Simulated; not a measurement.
# Monolayer CrBrCl (1H type, a generated structure): relaxation and tunnelling images, part 2 of 3

The task: relax monolayer CrBrCl (1H type, a generated structure) and compute the vacuum tail of its states by energy, as an STM tip samples it.

DFT PBE+D3(BJ), scalar-relativistic, plane waves, PAW. The steps go on from the part before.

**3. The cell for the images**

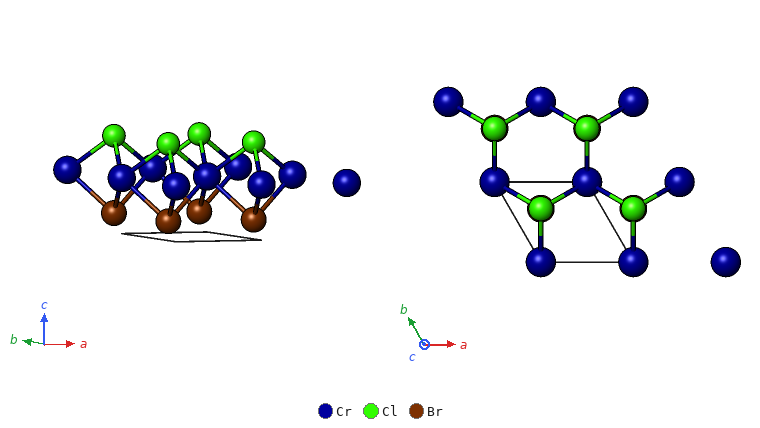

Clean surface before relaxation, seen from the side (left, normal up) and from above (right); chromium blue, chlorine green, bromine brown. 2×2 surface cells are drawn, with atoms on the cell's edges repeated; the outline under the slab is one cell, and the vacuum is left out.

**4. Relaxing the atoms**

File input.yaml:

```yaml
crystal:
  lattice:
    - [3.5445381615, 0.0, 0.0]
    - [-1.7722690807, 3.0696600925, 0.0]
    - [0.0, 0.0, 23.1995008848]
  atoms:
    - { symbol: Cr, position: [0.0, 0.0, 0.5041514717], spin: 3.83 }
    - { symbol: Cl, position: [0.3333333333, 0.6666666667, 0.5689562439] }
    - { symbol: Br, position: [0.3333333333, 0.6666666667, 0.4310437561] }
basis:
  ecutwfc: 420
  fft_grid_basis: typed
kpoints:
  mp_grid: { grid: [9, 9, 1] }
hamiltonian:
  xc: pbe
  dispersion: d3bj
scf:
  occupations: { method: gaussian, width: 0.05 }
output:
  forces: true
  eigenvalues: true
  populations: true
efield:
  axis: 3
  dipole_correction: true
  ramp_width: 0.04
magnetization:
  spin_polarized: true
relax:
  adjacent_minimum: "off"
  f_tol: 0.04
  max_steps: 40
```

Run with:

```
$ dft run input.yaml --threads 1 --pin off --max-ram 2211MiB --backend cpu --events-out ev --progress --plain --runs-dir out
```

Log:

```text
Warning: RAYON_NUM_THREADS=1 ignored (pool sized by the plan → 1); use --threads N
Engine: dft, aarch64-unknown-linux-gnu
Pseudopotentials: kind: paw
Pseudopotential: Cr, paw, valence charge 14, recommended cutoff 420 eV (normal), Cr.paw
Pseudopotential: Cl, paw, valence charge 7, recommended cutoff 420 eV (normal), Cl.paw
Pseudopotential: Br, paw, valence charge 7, recommended cutoff 420 eV (normal), Br.paw
Functional definition: PBE
  parameter kappa = 0.804
  parameter beta = 0.06672455060314922
  exchange = pbe_x(kappa = kappa, mu = beta*pi^2/3)
  correlation = pbe_c(beta = beta)
Crystal: 3 atoms, lattice volume = 252.423 Å³
Basis set: ecut = 420 eV, 4895 PW (Γ), exchange–correlation on 48×48×320 points (8 copies of the dense FFT grid, shifted against one another)
Bands: 20, of which v1, the nominal top of the filled ones, is band 14 counted from 1 (13 counted from 0)
Symmetry: 6 space group operations
k-points: 12 of 81 (time reversal used)
Non-local potential: Cr, projectors of the file, l = 0: 3, l = 1: 2, l = 2: 3, l = 3: 1
Non-local potential: Cl, projectors of the file, l = 0: 2, l = 1: 2, l = 2: 2
Non-local potential: Br, projectors of the file, l = 0: 2, l = 1: 2, l = 2: 2
PAW form: soft (Blöchl's): semilocal exchange-correlation on the pseudo side does not see the compensation charge
PAW one-centre angular grid: Cr, 590 points (default); XC on 64 Gauss nodes
PAW one-centre angular grid: Cl, 110 points (default); XC on 64 Gauss nodes
PAW one-centre angular grid: Br, 110 points (default); XC on 64 Gauss nodes
Initial density: superposition of atomic densities (neutral atoms: chi_scale 0, normalization atom)
Starting moments: Σ|m| = 3.83 μB on 1 of 3 sites
Initial wavefunctions: pseudopotential atomic-orbital guess
Functional: x = pbe(κ = 0.804, μ = 0.2195149727645171), c = pbe(β = 0.06672455060314922)
SCF iter   1: F=—  HF=-7243.066413 eV  |F-HF|=—  |Δ(HF+E_count)|=         —  Δρ=1.75e-2 (↑1.29e-2 ↓1.75e-2)  dr2=2.83e0  dr2_m=9.46e-2  M=4.000 μB ∫|m|=4.008 μB  β_m=1.00  ethr=3.10e-3  p=-0.000 e·Å  D=-9.60e-7 V/Å  ΔV_dip=0.00 eV  dr2_dipole=1.19e-3  V_vac-E_F(+/−)=4.68/4.68 eV  ⟨swp⟩=9.9  Hψ=3119  notcnv=0
Mixer restart at iter 1: flushing history
efield: sawtooth ramp at fractional position 0.9800 (placed from the atoms, in the widest stretch of the axis that holds none; the zero of the levels goes with the place), width 0.0400; the density the first Hamiltonian is built on has a dipole p = -0.000 e·Å; the dipole correction subtracts the counter field D = -9.60e-7 V/Å, which shifts the + side's vacuum level by +0.00 eV against the − side's; the planar-averaged density in the ramp window peaks in size at 3.4e-6 e/Å³
preconditioner: auto → LDOS  [metal: Δε(μ)=0.005 eV  Ē_g=9.936 eV  σ=0.050 eV  W_gap=0.06  n_scr=12 (ndim 8)  ℏωp=10.5 eV  f_vac=0.703  D(μ)=2.94/eV (n_scr^D=10)]
spin=Collinear: LDOS preconditioning applied to the charge; magnetization (m = ρ↑ − ρ↓) channel mixes plain (no charge-response kernel on spin).
SCF iter   2: F=—  HF=-7242.864441 eV  |F-HF|=—  |Δ(HF+E_count)|=   2.02e-1  Δρ=1.13e-2 (↑8.83e-3 ↓1.13e-2)  dr2=1.52e0  dr2_m=7.16e-3  M=4.000 μB ∫|m|=4.019 μB  β_m=1.00  ethr=3.10e-3  p=-0.004 e·Å  D=-2.59e-3 V/Å  ΔV_dip=0.06 eV  dr2_dipole=7.68e-4  V_vac-E_F(+/−)=4.72/4.66 eV  ⟨swp⟩=2.2  Hψ=844  notcnv=0  defer=31  κ⁻¹=1.0e0(r=1)
preconditioner: auto → none  [insulator: Δε(μ)=0.065 eV  Ē_g=9.800 eV  σ=0.050 eV  W_gap=0.50  n_scr=12 (ndim 8)  ℏωp=10.5 eV  f_vac=0.704  D(μ)=2.26/eV (n_scr^D=8)  ε∞_Penn≈2.1]
density mixer auto → broyden: gapped, with few screened modes (density of states about μ 1.23 of a free-electron gas's, 12 screened modes)
SCF iter   3: F=—  HF=-7242.767672 eV  |F-HF|=—  |Δ(HF+E_count)|=   9.68e-2  Δρ=3.58e-3 (↑3.58e-3 ↓2.53e-3)  dr2=3.04e-2  dr2_m=6.30e-3  M=4.000 μB ∫|m|=4.044 μB  β_m=1.00  ethr=3.10e-3  p=-0.018 e·Å  D=-1.29e-2 V/Å  ΔV_dip=0.30 eV  dr2_dipole=7.48e-5  V_vac-E_F(+/−)=5.29/4.99 eV  ⟨swp⟩=3.1  Hψ=965  notcnv=0  defer=31  κ⁻¹=2.8e-2(r=2)
SCF iter   4: F=—  HF=-7242.775286 eV  |F-HF|=—  |Δ(HF+E_count)|=         —  Δρ=1.49e-3 (↑1.40e-3 ↓1.49e-3)  dr2=9.69e-3  dr2_m=2.96e-4  M=4.000 μB ∫|m|=4.047 μB  β_m=1.00  ethr=1.08e-4  p=-0.022 e·Å  D=-1.58e-2 V/Å  ΔV_dip=0.37 eV  dr2_dipole=4.13e-5  V_vac-E_F(+/−)=5.33/4.96 eV  ⟨swp⟩=2.6  Hψ=1098  notcnv=0  defer=33  κ⁻¹=2.8e-2(r=2)
SCF iter   5: F=—  HF=-7242.782681 eV  |F-HF|=—  |Δ(HF+E_count)|=   7.40e-3  Δρ=9.14e-4 (↑8.74e-4 ↓9.14e-4)  dr2=3.90e-3  dr2_m=2.21e-5  M=4.000 μB ∫|m|=4.050 μB  β_m=1.00  ethr=3.46e-5  p=-0.019 e·Å  D=-1.36e-2 V/Å  ΔV_dip=0.32 eV  dr2_dipole=4.43e-5  V_vac-E_F(+/−)=5.29/4.97 eV  ⟨swp⟩=2.6  Hψ=769  notcnv=0  defer=33  κ⁻¹=1.4e-3(r=3)
SCF iter   6: F=—  HF=-7242.789801 eV  |F-HF|=—  |Δ(HF+E_count)|=   7.12e-3  Δρ=5.01e-4 (↑5.01e-4 ↓4.27e-4)  dr2=1.64e-3  dr2_m=2.53e-5  M=4.000 μB ∫|m|=4.050 μB  β_m=1.00  ethr=1.39e-5  p=-0.024 e·Å  D=-1.74e-2 V/Å  ΔV_dip=0.40 eV  dr2_dipole=1.15e-4  V_vac-E_F(+/−)=5.31/4.91 eV  ⟨swp⟩=2.2  Hψ=859  notcnv=0  defer=33  κ⁻¹=1.2e-3(r=4)
SCF iter   7: F=—  HF=-7242.792746 eV  |F-HF|=—  |Δ(HF+E_count)|=   2.95e-3  Δρ=2.10e-4 (↑2.10e-4 ↓1.77e-4)  dr2=1.48e-4  dr2_m=2.80e-6  M=4.000 μB ∫|m|=4.050 μB  β_m=1.00  ethr=5.85e-6  p=-0.021 e·Å  D=-1.53e-2 V/Å  ΔV_dip=0.35 eV  dr2_dipole=1.82e-6  V_vac-E_F(+/−)=5.28/4.93 eV  ⟨swp⟩=2.5  Hψ=730  notcnv=0  defer=33  κ⁻¹=9.4e-5(r=5)
SCF iter   8: F=—  HF=-7242.793662 eV  |F-HF|=—  |Δ(HF+E_count)|=   9.16e-4  Δρ=9.34e-5 (↑8.86e-5 ↓9.34e-5)  dr2=3.07e-5  dr2_m=3.90e-7  M=4.000 μB ∫|m|=4.050 μB  β_m=1.00  ethr=5.30e-7  p=-0.022 e·Å  D=-1.56e-2 V/Å  ΔV_dip=0.36 eV  dr2_dipole=3.08e-7  V_vac-E_F(+/−)=5.28/4.91 eV  ⟨swp⟩=2.4  Hψ=843  notcnv=0  defer=33  κ⁻¹=7.5e-6(r=6)
SCF iter   9: F=—  HF=-7242.793917 eV  |F-HF|=—  |Δ(HF+E_count)|=   2.56e-4  Δρ=3.36e-5 (↑3.36e-5 ↓3.20e-5)  dr2=3.56e-6  dr2_m=7.59e-8  M=4.000 μB ∫|m|=4.050 μB  β_m=1.00  ethr=1.10e-7  p=-0.022 e·Å  D=-1.55e-2 V/Å  ΔV_dip=0.36 eV  dr2_dipole=2.14e-10  V_vac-E_F(+/−)=5.27/4.91 eV  ⟨swp⟩=2.2  Hψ=775  notcnv=0  defer=33  κ⁻¹=1.2e-6(r=7)
SCF iter  10: F=-7242.793959 eV  HF=-7242.793963 eV  |F-HF|=4.09e-6  |Δ(HF+E_count)|=   4.54e-5  Δρ=3.44e-5 (↑3.44e-5 ↓2.10e-5)  dr2=1.12e-5  dr2_m=1.77e-7  M=4.000 μB ∫|m|=4.050 μB  ethr=1.27e-8  p=-0.022 e·Å  D=-1.54e-2 V/Å  ΔV_dip=0.36 eV  dr2_dipole=1.05e-7  V_vac-E_F(+/−)=5.26/4.91 eV  ⟨swp⟩=8.6  Hψ=2549  notcnv=0
SCF 1 converged in 10 iterations: F = -7242.793959 eV  dr2 = 1.12e-5
relax step   1: F+E_penalty+E_count = -7242.79395866 eV  Δ(F+E_penalty+E_count) = +0.000e0 eV  max|allowed force component| = 1.312e-2 eV/Å  Δτ_max = 0.0000 Å  (10 SCF iters, dr2 threshold 4.00e-5 eV, accepted)
Initial density: handed on by an earlier stage of this run
Starting moments: Σ|m| = 3.83 μB on 1 of 3 sites; this step starts from the density that it was given
Initial wavefunctions: those handed on with the density
iter 1 solved again at ethr=9.10e-9 eV; its pass at ethr=3.10e-3 eV (dr2=2.55e-6 eV) is discarded
SCF iter   1: F=—  HF=-7242.793950 eV  |F-HF|=—  |Δ(HF+E_count)|=         —  Δρ=1.93e-5 (↑1.93e-5 ↓1.46e-5)  dr2=2.55e-6  dr2_m=3.93e-8  M=4.000 μB ∫|m|=4.050 μB  β_m=1.00  ethr=9.10e-9  p=-0.022 e·Å  D=-1.54e-2 V/Å  ΔV_dip=0.36 eV  dr2_dipole=1.49e-8  V_vac-E_F(+/−)=5.27/4.91 eV  ⟨swp⟩=1.0  Hψ=1536  notcnv=0
efield: sawtooth ramp at fractional position 0.9800 (handed on by an earlier solve), width 0.0400; the density the first Hamiltonian is built on has a dipole p = -0.022 e·Å; the dipole correction subtracts the counter field D = -1.54e-2 V/Å, which shifts the + side's vacuum level by +0.36 eV against the − side's; the planar-averaged density in the ramp window peaks in size at 2.9e-6 e/Å³
preconditioner: auto → none  [insulator: Δε(μ)=0.077 eV  Ē_g=9.574 eV  σ=0.050 eV  W_gap=0.64  n_scr=12 (ndim 8)  ℏωp=10.5 eV  f_vac=0.708  D(μ)=2.55/eV (n_scr^D=8)  ε∞_Penn≈2.2]
SCF iter   2: F=—  HF=-7242.793952 eV  |F-HF|=—  |Δ(HF+E_count)|=   1.73e-6  Δρ=1.42e-5 (↑1.42e-5 ↓9.70e-6)  dr2=8.76e-7  dr2_m=8.67e-8  M=4.000 μB ∫|m|=4.050 μB  β_m=1.00  ethr=9.09e-9  p=-0.022 e·Å  D=-1.55e-2 V/Å  ΔV_dip=0.36 eV  dr2_dipole=3.97e-8  V_vac-E_F(+/−)=5.27/4.91 eV  ⟨swp⟩=2.3  Hψ=731  notcnv=0  κ⁻¹=1.0e0(r=1)
density mixer auto → broyden: gapped, with few screened modes (density of states about μ 1.09 of a free-electron gas's, 12 screened modes)
SCF iter   3: F=—  HF=-7242.793955 eV  |F-HF|=—  |Δ(HF+E_count)|=   3.51e-6  Δρ=9.28e-6 (↑9.28e-6 ↓7.82e-6)  dr2=4.49e-7  dr2_m=6.24e-9  M=4.000 μB ∫|m|=4.050 μB  β_m=1.00  ethr=3.13e-9  p=-0.022 e·Å  D=-1.54e-2 V/Å  ΔV_dip=0.36 eV  dr2_dipole=3.62e-10  V_vac-E_F(+/−)=5.27/4.91 eV  ⟨swp⟩=1.9  Hψ=544  notcnv=0  κ⁻¹=4.6e-2(r=2)
SCF iter   4: F=—  HF=-7242.793958 eV  |F-HF|=—  |Δ(HF+E_count)|=   2.69e-6  Δρ=7.67e-6 (↑7.67e-6 ↓6.57e-6)  dr2=3.96e-7  dr2_m=2.42e-9  M=4.000 μB ∫|m|=4.050 μB  β_m=1.00  ethr=1.60e-9  p=-0.022 e·Å  D=-1.55e-2 V/Å  ΔV_dip=0.36 eV  dr2_dipole=7.80e-9  V_vac-E_F(+/−)=5.27/4.91 eV  ⟨swp⟩=1.6  Hψ=533  notcnv=0  κ⁻¹=7.5e-3(r=3)
SCF iter   5: F=—  HF=-7242.793962 eV  |F-HF|=—  |Δ(HF+E_count)|=   4.30e-6  Δρ=4.80e-6 (↑4.80e-6 ↓4.18e-6)  dr2=1.86e-7  dr2_m=5.75e-10  M=4.000 μB ∫|m|=4.050 μB  β_m=1.00  ethr=1.42e-9  p=-0.022 e·Å  D=-1.54e-2 V/Å  ΔV_dip=0.36 eV  dr2_dipole=2.47e-10  V_vac-E_F(+/−)=5.27/4.91 eV  ⟨swp⟩=2.5  Hψ=729  notcnv=0  κ⁻¹=2.6e-3(r=4)
SCF iter   6: F=—  HF=-7242.793966 eV  |F-HF|=—  |Δ(HF+E_count)|=   3.51e-6  Δρ=2.39e-6 (↑2.39e-6 ↓1.81e-6)  dr2=5.75e-8  dr2_m=1.03e-9  M=4.000 μB ∫|m|=4.050 μB  β_m=1.00  ethr=6.66e-10  p=-0.022 e·Å  D=-1.54e-2 V/Å  ΔV_dip=0.36 eV  dr2_dipole=2.91e-10  V_vac-E_F(+/−)=5.27/4.91 eV  ⟨swp⟩=2.1  Hψ=829  notcnv=0  defer=4  κ⁻¹=2.7e-4(r=5)
SCF iter   7: F=-7242.793967 eV  HF=-7242.793967 eV  |F-HF|=4.19e-8  |Δ(HF+E_count)|=   8.40e-7  Δρ=2.28e-6 (↑2.28e-6 ↓1.17e-6)  dr2=5.45e-8  dr2_m=8.90e-10  M=4.000 μB ∫|m|=4.050 μB  ethr=2.05e-10  p=-0.022 e·Å  D=-1.54e-2 V/Å  ΔV_dip=0.36 eV  dr2_dipole=5.09e-10  V_vac-E_F(+/−)=5.27/4.91 eV  ⟨swp⟩=6.2  Hψ=2264  notcnv=0
SCF 2 converged in 7 iterations: F = -7242.793967 eV  dr2 = 5.45e-8
relax step   2: F+E_penalty+E_count = -7242.79396668 eV  Δ(F+E_penalty+E_count) = -8.022e-6 eV  max|allowed force component| = 1.385e-2 eV/Å  Δτ_max = 0.0000 Å  (7 SCF iters, accepted)
SCF converged after 7 iterations
Stability not checked: this state was not tested for a lower state beside it, because the mixer in use, unlike msr1, does not test its closes by its own steps (another_mixer; see scf.mixing.algorithm and scf.lower_state_search)
Magnetization: 4.0000 μB (16.0000 up, 12.0000 down)
Absolute magnetization: 4.0500 μB (∫|ρ↑−ρ↓|, with the PAW one-centre terms)
Spin contamination: 0.0503 ħ² per cell (⟨S²⟩ above its minimum at these occupations)
Per-site moments (μB) at R_I (Å): [(3.47697332787265, 1.0474774432102323), (0.019513811853362102, 1.0474774432102323), (-0.011491994507540359, 1.0963924847408453)]
Free energy (F): -7242.793967 eV
Harris-Foulkes:  -7242.793967 eV  (|F-HF|=4.19e-8)
Internal energy: -7242.790785 eV  (E = F + TS)
E sigma→0 (E₀):  -7242.792376 eV
Entropy (-TS):   -0.003182 eV (-1.061 meV/atom)
Fermi energy:    -1.859626 eV
Dipole field:    D = -0.015395 V/Å  (p = -0.021476 e·Å, saw-weighted, corrected)
Work function:   Φ+ = 5.2660 eV   Φ− = 4.9089 eV
Levels:          The Fermi level and band energies are counted from a zero that moves with the ramp; work functions are not
--- Per-component energies (eV) ---
  E_band       = -566.418918
  E_kinetic    = 635.504269
  E_local      = -19072.369192  (includes V_loc(G=0)·N_el)
  E_nonlocal   = 185.037212
  E_hartree    = 9170.112357
  E_xc         = -508.346211
  E_vxc        = -399.763799  (∫ρ·V_xc dr)
  E_paw        = -4106.267943  (= ΣΔE_a)
  E_vpaw       = -255.093215  (= ΣTr[D̂ρ^β])
  E_aug_tail   = 0.000461  (compensation charges beyond the density's cutoff)
  E_efield     = 0.000165  (sawtooth field / dipole correction)
  E_vefield    = 0.021089  (∫n·V_field dr)
  E_ewald      = 6454.246633
  E_disp       = -0.708536  (pairwise vdW)
  E_smearing   = -0.003182  (= −TS)
  E_closure    = -0.000000  (closes the sum)
  Σ components = -7242.793967   (vs F -7242.793967, Δ=0.00e0)
--- Forces (eV/Å), atoms counted from 1 ---
  atom   1  Cr     0.00000000     0.00000000     0.00754378
  atom   2  Cl     0.00000000     0.00000000    -0.01385153
  atom   3  Br     0.00000000    -0.00000000     0.00629737
  max |Σ_I F_I| component: 1.04e-5 eV/Å
--- Band table (eV; the first three rows and the last of 24) ---
  k-point 0 ↑: bands = ["-74.7487", "-46.2414", "-46.0738", "-46.0738", "-18.3795", "-17.7626", "-8.0089", "-5.7055", "-5.7055", "-5.1999", "-4.6367", "-4.6367", "-3.3931", "-2.3159", "-2.3159", "-2.1277", "-2.1277", "0.4803", "2.5336", "2.9573"]
  k-point 1 ↑: bands = ["-74.7486", "-46.2410", "-46.0763", "-46.0745", "-18.3122", "-17.7061", "-7.9016", "-6.0376", "-5.7196", "-5.2468", "-4.9084", "-4.7410", "-3.4605", "-2.3655", "-2.3401", "-2.2819", "-2.0780", "0.9667", "2.7863", "3.1711"]
  k-point 2 ↑: bands = ["-74.7481", "-46.2401", "-46.0826", "-46.0760", "-18.1373", "-17.5540", "-7.6258", "-6.7657", "-5.8860", "-5.7849", "-5.0969", "-4.9366", "-3.6174", "-2.4953", "-2.4752", "-2.2393", "-1.8937", "1.8448", "3.3038", "3.6374"]
  k-point 11 ↓: bands = ["-70.9966", "-42.7532", "-42.2897", "-42.2861", "-17.6613", "-17.1204", "-7.0497", "-6.9006", "-6.6133", "-6.5808", "-6.2624", "-4.8026", "-0.1613", "0.4732", "0.6860", "0.8648", "1.2506", "3.6801", "4.0017", "6.5614"]
--- Relaxed structure (2 steps of the walk, 2 accepted, 0 SCFs on fresh bases) ---
  F+E_penalty+E_count = -7242.79396668 eV   max|allowed force component| = 1.385e-2 eV/Å
  atoms:
    - { symbol: Cr, position: [3.0814879110195774e-33, -3.7007434155248937e-17, 0.5041514716999999] }
    - { symbol: Cl, position: [0.3333333333333333, 0.6666666666666666, 0.5689562439] }
    - { symbol: Br, position: [0.3333333333333333, 0.6666666666666666, 0.43104375609999995] }
--- Löwdin populations: 3 sites ---
  site symbol       q [e]    m [muB]
     0     Cr     13.2262     3.8951
     1     Cl      7.3620     0.0410
     2     Br      7.2517     0.0082
  spilling = 0.005718 (of n_electrons = 28.000000)
```

Run time: 33 s. Hardware: 1 thread of Arm Neoverse V1, shared host; peak memory 0.48 GiB.

Step by step:

```
step  E - E(step 1) (eV/cell)  largest force component (eV/Å)
   1                   0.0000                          0.0131
   2                   0.0000                          0.0138
```

Step 1 is the start.

This gives work function 5.27 eV (top face), 4.91 eV (bottom face); dipole along +c -0.021 e·Å per cell.

[end of part 2 of 3]
